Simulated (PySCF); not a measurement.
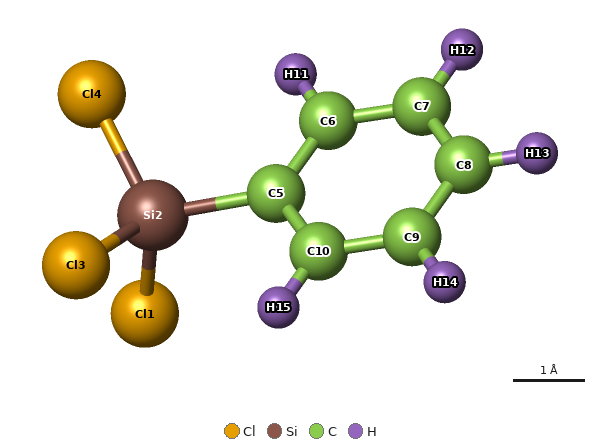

**Figure 1.** The structure as given in the input (ball-and-stick view, seen at a tilt; atoms are numbered from 1 in the order of the input).

## What a change does: NMR shielding calculation on C6H5Cl3Si

System: C6H5Cl3Si, SMILES Cl[Si](Cl)(Cl)c1ccccc1.
Method of run 1: GIAO WP04/pcSseg-1 NMR shielding, non-relativistic, IEF-PCM chloroform (PySCF 2.14.0).

The geometry comes from this level: PBE0-D3(BJ)/def2-SVP. Text and figures count atoms from 1; the logs count them from 0 in places.

### Input, run 1
```
{"job": {"kind": "nmr", "xc": "WP04", "basis": "pcSseg-1", "solvent": "chloroform", "pop": false}, "charge": 0, "multiplicity": 1}
Cl     2.823414    -2.317489     0.509550
Si     2.374886    -0.398220    -0.066052
Cl     3.100315    -0.144782    -1.970139
Cl     3.365648     0.874974     1.203297
C      0.552176    -0.078871    -0.023827
C     -0.053644     0.467126     1.117104
C     -1.431589     0.667024     1.154326
C     -2.215631     0.328642     0.052002
C     -1.621833    -0.208041    -1.090063
C     -0.244627    -0.409675    -1.130288
H      0.556569     0.745081     1.980338
H     -1.895342     1.094155     2.046520
H     -3.296083     0.489771     0.080740
H     -2.234358    -0.465803    -1.957108
H      0.214940    -0.818193    -2.034173
```

The first line tells a small driver script what to run in PySCF; the rest is the geometry in Å.

Command:
```bash
OMP_NUM_THREADS=1 python <driver script> task.json out
```

Hardware: 1 CPU thread, shared host.

### Output (run 1)
```
coarse grid: 16112 points
cycle   1  E = -1923.0104259417  dE =  1.344e+00  |g| = 8.316e-01  |ddm| = 4.184e+00
cycle   2  E = -1922.9211677706  dE =  8.926e-02  |g| = 1.018e+00  |ddm| = 1.985e+00
cycle   3  E = -1923.1657350215  dE = -2.446e-01  |g| = 1.576e-01  |ddm| = 1.215e+00
cycle   4  E = -1923.1713362244  dE = -5.601e-03  |g| = 6.345e-02  |ddm| = 2.273e-01
cycle   5  E = -1923.1723471847  dE = -1.011e-03  |g| = 2.137e-02  |ddm| = 7.507e-02
cycle   6  E = -1923.1724629771  dE = -1.158e-04  |g| = 5.141e-03  |ddm| = 2.304e-02
cycle   7  E = -1923.1724692109  dE = -6.234e-06  |g| = 1.690e-03  |ddm| = 5.243e-03
final grid: 141272 points
cycle   8  E = -1923.2402047790  dE = -4.373e-05  |g| = 8.236e-03  |ddm| = 5.261e-02
cycle   9  E = -1923.2401950809  dE =  9.698e-06  |g| = 1.021e-02  |ddm| = 2.029e-02
cycle  10  E = -1923.2402231600  dE = -2.808e-05  |g| = 1.008e-03  |ddm| = 1.114e-02
cycle  11  E = -1923.2402233392  dE = -1.792e-07  |g| = 4.641e-04  |ddm| = 1.045e-03
cycle  12  E = -1923.2402233920  dE = -5.281e-08  |g| = 5.891e-05  |ddm| = 3.826e-04
cycle  13  E = -1923.2402233921  dE = -1.000e-10  |g| = 5.282e-05  |ddm| = 9.450e-05
cycle  14  E = -1923.2402233929  dE = -7.835e-10  |g| = 5.069e-06  |ddm| = 5.232e-05
converged SCF energy = -1923.2402233929

GIAO shielding tensors (ppm)
atom      isotropic    diamagn.    paramagn.     s11        s22        s33       span
  0 Cl     780.074    1150.898    -370.824    658.548    716.456    965.218    306.670
  1 Si     315.910     877.615    -561.705    293.650    322.347    331.732     38.082
  2 Cl     812.937    1151.158    -338.220    680.765    764.866    993.181    312.417
  3 Cl     818.942    1151.188    -332.246    683.106    779.106    994.615    311.510
  4 C       36.209     261.827    -225.617    -47.333     -3.079    159.040    206.373
  5 C       33.111     254.073    -220.962    -79.959     15.192    164.099    244.058
  6 C       38.425     254.341    -215.915    -72.361     23.468    164.169    236.530
  7 C       33.255     254.729    -221.473    -78.485     14.144    164.107    242.592
  8 C       38.270     254.341    -216.071    -72.803     23.392    164.221    237.024
  9 C       32.857     254.365    -221.508    -80.634     14.906    164.298    244.932
 10 H       23.917      32.741      -8.824     18.808     22.063     30.881     12.073
 11 H       24.117      30.172      -6.055     20.431     24.424     27.496      7.065
 12 H       24.026      29.353      -5.327     20.667     24.601     26.809      6.142
 13 H       24.106      30.147      -6.041     20.428     24.389     27.503      7.075
 14 H       23.917      32.677      -8.760     18.954     21.952     30.847     11.893
```

For run 2 the input was changed thus:
```diff
-"xc": "WP04"
+"xc": "wB97X-D"
```

How does run 2 compare with run 1?

The total energies belong to different methods, so their difference says nothing on which is more stable or more accurate. The HOMO goes from −8.78 to −9.54 eV. The LUMO goes from −3.27 to 0.40 eV. Of all shieldings, the largest change is that of Cl4, by +12.1 ppm. The functional changes from WP04 to wB97X-D. Exact exchange removes part of the self-interaction error of semilocal functionals, which pushes filled and empty levels apart. The SCF takes 13 iterations against 14.

### Output (run 2)
```
coarse grid: 16112 points
cycle   1  E = -1901.5672070742  dE =  1.837e+00  |g| = 4.978e-01  |ddm| = 3.949e+00
cycle   2  E = -1901.5986545702  dE = -3.145e-02  |g| = 4.407e-01  |ddm| = 1.138e+00
cycle   3  E = -1901.6449190282  dE = -4.626e-02  |g| = 3.974e-02  |ddm| = 5.157e-01
cycle   4  E = -1901.6452499128  dE = -3.309e-04  |g| = 2.908e-02  |ddm| = 8.902e-02
cycle   5  E = -1901.6454659747  dE = -2.161e-04  |g| = 4.429e-03  |ddm| = 3.108e-02
cycle   6  E = -1901.6454730903  dE = -7.116e-06  |g| = 1.245e-03  |ddm| = 8.547e-03
final grid: 141272 points
cycle   7  E = -1901.7193910792  dE = -2.277e-04  |g| = 6.666e-03  |ddm| = 5.844e-02
cycle   8  E = -1901.7193969697  dE = -5.891e-06  |g| = 5.102e-03  |ddm| = 1.456e-02
cycle   9  E = -1901.7194021772  dE = -5.207e-06  |g| = 8.121e-04  |ddm| = 5.412e-03
cycle  10  E = -1901.7194023186  dE = -1.414e-07  |g| = 4.091e-04  |ddm| = 1.207e-03
cycle  11  E = -1901.7194023630  dE = -4.431e-08  |g| = 6.813e-05  |ddm| = 4.824e-04
cycle  12  E = -1901.7194023646  dE = -1.648e-09  |g| = 2.253e-05  |ddm| = 1.500e-04
cycle  13  E = -1901.7194023648  dE = -1.928e-10  |g| = 5.863e-06  |ddm| = 3.849e-05
converged SCF energy = -1901.7194023648

GIAO shielding tensors (ppm)
atom      isotropic    diamagn.    paramagn.     s11        s22        s33       span
  0 Cl     790.971    1146.867    -355.896    679.205    744.629    949.077    269.872
  1 Si     323.177     875.162    -551.985    298.211    330.660    340.660     42.448
  2 Cl     824.808    1147.197    -322.389    702.732    791.989    979.704    276.972
  3 Cl     831.041    1147.225    -316.185    705.380    806.750    980.992    275.612
  4 C       48.143     262.742    -214.599    -39.560      9.552    174.437    213.997
  5 C       43.677     253.495    -209.818    -72.040     24.622    178.449    250.489
  6 C       49.072     253.954    -204.882    -64.077     33.130    178.164    242.241
  7 C       43.075     255.012    -211.937    -71.472     22.775    177.922    249.394
  8 C       48.879     253.956    -205.077    -64.592     33.021    178.208    242.800
  9 C       43.433     253.833    -210.400    -72.723     24.299    178.724    251.448
 10 H       23.409      31.980      -8.571     18.154     21.681     30.392     12.238
 11 H       23.590      29.803      -6.214     19.781     24.089     26.898      7.118
 12 H       23.471      29.192      -5.721     20.046     24.210     26.157      6.111
 13 H       23.575      29.783      -6.208     19.774     24.045     26.905      7.131
 14 H       23.402      31.912      -8.510     18.291     21.554     30.361     12.069
```

### The two runs side by side

| quantity | run 1 | run 2 |
| --- | --- | --- |
| outcome | converged | converged |
| total energy (hartree) | −1923.240223 | −1901.719402 |
| HOMO (eV) | −8.78 | −9.54 |
| LUMO (eV) | −3.27 | 0.40 |
| dipole moment (D) | 3.75 | 3.76 |
| shielding of Cl1 (ppm) | 780.1 | 791.0 |
| shielding of Cl3 (ppm) | 812.9 | 824.8 |
| shielding of Cl4 (ppm) | 818.9 | 831.0 |
| shielding of C5 (ppm) | 36.2 | 48.1 |
| shielding of C7 (ppm) | 38.4 | 49.1 |
| shielding of C9 (ppm) | 38.3 | 48.9 |
| shielding of C10 (ppm) | 32.9 | 43.4 |
| SCF iterations | 14 | 13 |
| basis functions | 223 | 223 |
| wall time (shared host) | 51 s | 70 s |

Hardware for the timed runs behind this: one thread of AMD EPYC 7R43. The machines were shared with other jobs.
